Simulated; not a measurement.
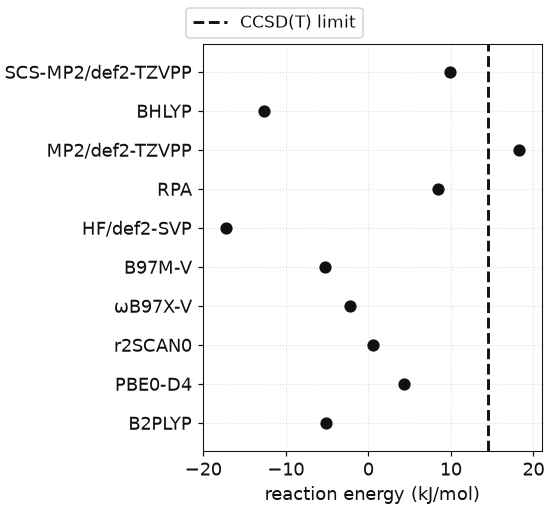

Electronic reaction energy of C₂H₇NZn (NC[CH2][ZnH]) + HF (F) → CH₄FN (NCF) + CH₄Zn ([CH3][ZnH]) (SMILES in brackets) at several levels (functionals in def2-TZVPP unless a basis is named), isolated molecules at PBE0-D4 triple-zeta geometries, minima by their frequencies, no zero-point or thermal terms. The line is frozen-core CCSD(T) at the basis limit (MP2 extrapolated from triple and quadruple zeta, plus CCSD(T) less MP2 in a smaller set). Choice of cores on heavy atoms: Zn/Cu 3s3p. RPA and B2PLYP hold a correlation term that converges slowly with the basis, so part of the distance to the limit is basis error. No dispersion term is added to BHLYP, r2SCAN0 and B2PLYP. The distance of SCS-MP2/def2-TZVPP, MP2/def2-TZVPP and HF/def2-SVP to the limit includes basis error.

### Which level comes closest to the line (CCSD(T) limit), and which misses most?

Closest MP2/def2-TZVPP (18.2 kJ/mol), against 14.5 kJ/mol; farthest HF/def2-SVP (−17.2 kJ/mol).

### Give the values.

| level | kJ/mol | less CCSD(T) limit |
| --- | --- | --- |
| SCS-MP2/def2-TZVPP | 9.9 | −4.6 |
| BHLYP | −12.6 | −27.1 |
| MP2/def2-TZVPP | 18.2 | 3.7 |
| RPA | 8.4 | −6.1 |
| HF/def2-SVP | −17.2 | −31.7 |
| B97M-V | −5.2 | −19.7 |
| ωB97X-V | −2.2 | −16.7 |
| r2SCAN0 | 0.5 | −13.9 |
| PBE0-D4 | 4.3 | −10.1 |
| B2PLYP | −5.1 | −19.6 |
| CCSD(T) limit | 14.5 | 0.0 |

Known limits of this run: no scalar relativity up to krypton; one conformer of each flexible molecule.
